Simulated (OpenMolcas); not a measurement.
## Run report: NF$_{3}$, single-point calculation

System: NF$_{3}$.
Method: HF/ANO-R1, RHF, sfX2C (OpenMolcas 26.06).

The geometry comes from this level: PBE0-D4/def2-TZVP.

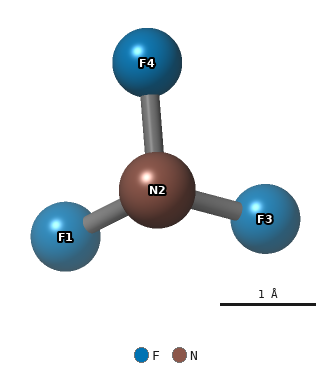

**Figure 1.** The structure (ball-and-stick view, seen at a tilt; atoms are numbered from 1 in the order of the input). Bond lengths as drawn: F–N 1.36 Å.

### Input file
```
&gateway
  coord
  4
  angstrom
  F        0.614010       0.000340       1.066930
  N        0.353420      -0.074150      -0.266250
  F       -0.636280      -1.006490      -0.312240
  F       -0.331150       1.080310      -0.488440
  basis=ANO-R1
  group=NoSym

&seward

&scf
  prorbitals=0
```

Launched with:
```bash
export MOLCAS_MEM=1860
pymolcas step1.input > step1.log
```

### Log
```
--- Start Module: gateway ---

                                              &GATEWAY

                       available to each process: 1.9 GB of memory, 1 thread

++    Symmetry information:
      ---------------------

                    Character Table for C1

                             E
                    a        1  x, y, xy, Rz, z, xz, Ry, yz, Rx, I
--

++    Basis set information:
      ----------------------

      Basis set label: F.ANO-R...3S2P1D.

      Electronic valence basis set:
      ------------------
      Associated Effective Charge   9.000000 au
      Associated Actual Charge      9.000000 au
      Nuclear Model: Finite nucleus - Gaussian distribution
        Gaussian exponent, Xi/bohr**(-2):  5.35469E+08

      Shell  nPrim  nBasis  Cartesian Spherical Contaminant
         s      13       3        X
         p       8       2        X
         d       4       1                 X

      Basis set label: N.ANO-R...3S2P1D.

      Electronic valence basis set:
      ------------------
      Associated Effective Charge   7.000000 au
      Associated Actual Charge      7.000000 au
      Nuclear Model: Finite nucleus - Gaussian distribution
        Gaussian exponent, Xi/bohr**(-2):  6.28656E+08

      Shell  nPrim  nBasis  Cartesian Spherical Contaminant
         s      13       3        X
         p       8       2        X
         d       4       1                 X

      Basis set label: F.ANO-R...3S2P1D.

      Electronic valence basis set:
      ------------------
      Associated Effective Charge   9.000000 au
      Associated Actual Charge      9.000000 au
      Nuclear Model: Finite nucleus - Gaussian distribution
        Gaussian exponent, Xi/bohr**(-2):  5.35469E+08

      Shell  nPrim  nBasis  Cartesian Spherical Contaminant
         s      13       3        X
         p       8       2        X
         d       4       1                 X
--

++    Molecular structure info:
      -------------------------

                    ************************************************
                    **** Cartesian Coordinates / bohr, angstrom ****
                    ************************************************

     Center  Label                x              y              z                     x              y              z
        1      F1               1.160311       0.000643       2.016205              0.614010       0.000340       1.066930
        2      N2               0.667867      -0.140123      -0.503140              0.353420      -0.074150      -0.266250
        3      F3              -1.202395      -1.901990      -0.590048             -0.636280      -1.006490      -0.312240
        4      F4              -0.625783       2.041490      -0.923018             -0.331150       1.080310      -0.488440

                    ***************************************
                    *    InterNuclear Distances / bohr    *
                    ***************************************

               1 F1            2 N2            3 F3            4 F4
    1 F1       0.000000
    2 N2       2.570878        0.000000
    3 F3       3.999368        2.570916        0.000000
    4 F4       3.999278        2.570849        3.999299        0.000000

                    *******************************************
                    *    InterNuclear Distances / angstrom    *
                    *******************************************

               1 F1            2 N2            3 F3            4 F4
    1 F1       0.000000
    2 N2       1.360450        0.000000
    3 F3       2.116375        1.360470        0.000000
    4 F4       2.116327        1.360435        2.116338        0.000000

                    **************************************
                    *    Valence Bond Angles / degree    *
                    **************************************
                          Atom centers                 Phi
                      1 F1       2 N2       3 F3       102.12
                      1 F1       2 N2       4 F4       102.12
                      3 F3       2 N2       4 F4       102.12
--

            Nuclear Potential Energy            134.27605955 au

--- Stop Module: gateway /rc=_RC_ALL_IS_WELL_ ---

--- Start Module: seward ---

                                              &SEWARD

                       available to each process: 1.9 GB of memory, 1 thread

               SEWARD will generate:
                  Multipole Moment integrals up to order  2
                  Kinetic Energy integrals
                  Nuclear Attraction integrals (finite nuclei - Gaussian type)
                  One-Electron Hamiltonian integrals
                  Velocity integrals
                  Relativistic X2C integrals
                  Orbital angular momentum around ( -0.0470   0.0099   0.0354 )
                  Velocity quadrupole around ( -0.0470   0.0099   0.0354 )
                  Atomic mean-field integrals
                  Two-Electron Repulsion integrals

                   Integrals are discarded if absolute value <: 1.00E-14
                   Integral cutoff threshold is set to       <: 1.00E-16

            Nuclear Potential Energy            134.27605955 au

      Basis set specifications :
      Symmetry species         a
      Basis functions           56

--- Stop Module: seward /rc=_RC_ALL_IS_WELL_ ---
--- Module seward spent 3 seconds ---

--- Start Module: scf ---

                                                &SCF

                       available to each process: 1.9 GB of memory, 1 thread

++    Input section:
      --------------

      Header of the integral files:

      Cartesian coordinates in angstrom:
      -----------------------------------------------------
      No.  Label        X            Y            Z
      -----------------------------------------------------
       1   F1         0.61401000   0.00034000   1.06693000
       2   N2         0.35342000  -0.07415000  -0.26625000
       3   F3        -0.63628000  -1.00649000  -0.31224000
       4   F4        -0.33115000   1.08031000  -0.48844000
      -----------------------------------------------------
      Nuclear repulsion energy =  134.27605955
--

++    Orbital specifications:
      -----------------------

      Symmetry species               1
                                     a
      Frozen orbitals                0
      Occupied orbitals             17
      Secondary orbitals            39
      Deleted orbitals               0
      Total number of orbitals      56
      Number of basis functions     56
--

      Molecular charge                           0.000

++    Optimization specifications:
      ----------------------------

      SCF Algorithm: Conventional
      Minimized density differences are used
      Number of density matrices in core                 5
      Maximum number of NDDO SCF iterations            400
      Maximum number of HF SCF iterations              400
      Threshold for SCF energy change             1.00E-09
      Threshold for density matrix                1.00E-04
      Threshold for Fock matrix                   1.50E-04
      Threshold for linear dependence             1.00E-09
      Threshold at which DIIS is turned on        1.50E-01
      Maximum depth in the DIIS procedure                5
      Maximum depth in the BFGS Hessian update          30
      Threshold at which QNR/C2DIIS is turned on  7.50E-02
      Threshold for Norm(delta) (QNR/C2DIIS)      1.00E-03
      All orbitals punched on: SCFORB
--

      Input vectors read from INPORB
      Orbital file label: *Guess orbitals

++ Convergence information
                                   SCF        iterations: Energy and convergence statistics

Iter     Tot. SCF        One-elec.       Two-elec.     Energy      Max Dij or  Max Fij      DNorm      TNorm      AccCon     Time
         Energy          Energy          Energy        Change      Delta Norm                                                in Sec.
   1  -352.629175678  -755.414040559   268.508805332   0.00E+00    2.53E-01*   1.69E-01*    8.62E+00   1.15E+02   None         0.
   2  -352.891114827  -759.436780954   272.269606578  -2.62E-01*   1.38E-01*   1.02E-01*    1.50E+00   1.16E+02   EDIIS        0.
   3  -352.930937105  -758.692969998   271.485973345  -3.98E-02*   2.49E-02*   3.88E-02*    7.25E-01   1.16E+02   c2DIIS       0.
   4  -352.955058740  -758.509336537   271.278218248  -2.41E-02*   1.17E-02*   5.01E-03*    1.13E-01   1.16E+02   QNRc2DIIS    0.
   5  -352.955412378  -758.690429339   271.458957413  -3.54E-04*   6.31E-03*   2.40E-03*    3.42E-02   1.16E+02   QNRc2DIIS    0.
   6  -352.955507278  -758.655828069   271.424261243  -9.49E-05*   1.67E-03*   5.30E-04*    6.64E-03   1.16E+02   QNRc2DIIS    0.
   7  -352.955512840  -758.628907307   271.397334919  -5.56E-06*   4.11E-04    2.10E-04*    1.48E-03   1.16E+02   QNRc2DIIS    0.
   8  -352.955513452  -758.636173820   271.404600820  -6.12E-07*   1.29E-04    4.66E-05     3.04E-04   1.16E+02   QNRc2DIIS    0.
   9  -352.955513486  -758.637291657   271.405718623  -3.39E-08*   2.33E-05    6.86E-06     1.36E-04   1.16E+02   QNRc2DIIS    0.
  10  -352.955513487  -758.637264830   271.405691795  -9.62E-10    8.37E-06    1.21E-06     4.01E-05   1.16E+02   QNRc2DIIS    0.

       Convergence after  10 Iterations
--

 *****************************************************************************************************************************
 *                                             SCF/KS-DFT Program, Final results                                             *
 *                                                       Final Results                                                       *
 *****************************************************************************************************************************

::    Total SCF energy                               -352.9555134867
      One-electron energy                            -758.6372648305
      Two-electron energy                             271.4056917953
      Nuclear repulsion energy                        134.2760595485
      Kinetic energy (interpolated)                   355.1038576742
      Virial theorem                                    0.9939500962
      Total spin, S(S+1)                                0.0000000000
      Total spin, S                                     0.0000000000
      Max non-diagonal density matrix element           0.0000063242
      Max non-diagonal Fock matrix element              0.0000024555

      No orbitals printed

++    Molecular charges:
      ------------------

      Mulliken charges per centre
      ---------------------------

                F1      N2      F3      F4
      Total    9.1433  6.5702  9.1433  9.1433

      N-E     -0.1433  0.4298 -0.1433 -0.1433

      Total electronic charge=   34.000000

      Total            charge=   -0.000000
--

++    Static properties:
      ------------------

      LoProp Charges per center

                   F1       N2       F3       F4
      Nuclear      9.0000   7.0000   9.0000   9.0000
      Electronic  -9.1740  -6.4779  -9.1740  -9.1740

      Total       -0.1740   0.5221  -0.1740  -0.1740
--

++    Natural Bond Order analysis
      ---------------------------
      Based on LoProp computed density
      -------------------------------------------------------------------------------------
      Atom A       Atom B       Bond Order
      -------------------------------------------------------------------------------------
      NBO located      1.012 non-bonded electrons on atom F1
      NBO located      1.000 non-bonded electrons on atom F1
      NBO located      0.995 non-bonded electrons on atom F1
      NBO located      0.999 non-bonded electrons on atom N2
      NBO located      1.000 non-bonded electrons on atom F3
      NBO located      0.992 non-bonded electrons on atom F3
      NBO located      1.000 non-bonded electrons on atom F4
      NBO located      1.007 non-bonded electrons on atom F4
      The remaining    9.635 electrons are to be considered as diffuse
--

++    Molecular properties:
      ---------------------

      Charge (e):
                      =   -0.0000
      Dipole Moment (debye):
      Origin of the operator (angstrom)=   -0.0249    0.0052    0.0187
                   X=  3.7365E-01               Y= -7.8286E-02               Z= -2.8146E-01           Total=  4.7430E-01
      Quadrupole Moment (debye*angstrom):
      Origin of the operator (angstrom)=   -0.0249    0.0052    0.0187
                  XX= -1.9922E+01              XY= -8.1589E-02              XZ= -2.9277E-01              YY= -2.0293E+01
                  YZ=  6.1360E-02              ZZ= -2.0090E+01
      In traceless form (debye*angstrom)
                  XX=  2.6974E-01              XY= -1.2238E-01              XZ= -4.3915E-01              YY= -2.8746E-01
                  YZ=  9.2040E-02              ZZ=  1.7722E-02
--

--- Stop Module: scf /rc=_RC_ALL_IS_WELL_ ---
--- Module scf spent 1 second ---

.##################.
.# Happy landing! #.
.##################.

    Timing: Wall=4.32 User=3.74 System=0.58
```

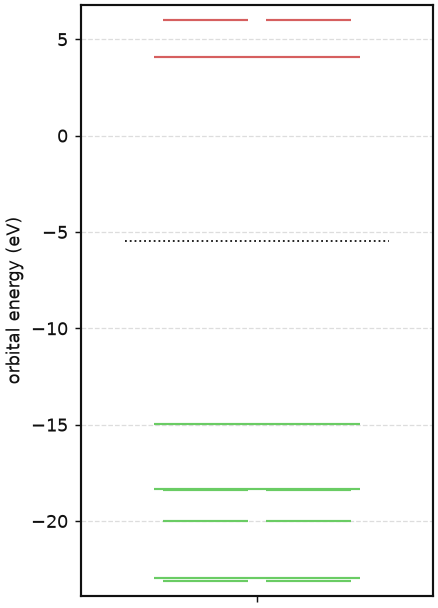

**Figure 2.** Orbital energies near the frontier; the dotted line parts filled from empty levels, and levels within 0.02 eV of each other stand side by side. Highest filled −14.98 eV, lowest empty 4.05 eV, 19.03 eV apart.

### Summary

- outcome: converged
- total energy: −352.955513 hartree
- basis functions: 56
- HOMO: −14.98 eV
- LUMO: 4.05 eV
- dipole moment: 0.47 debye
- hardware: 1 thread of Arm Neoverse V1, 24 GiB of memory available, shared host
- wall time: 4.8 s
- peak memory: 0.39 GiB
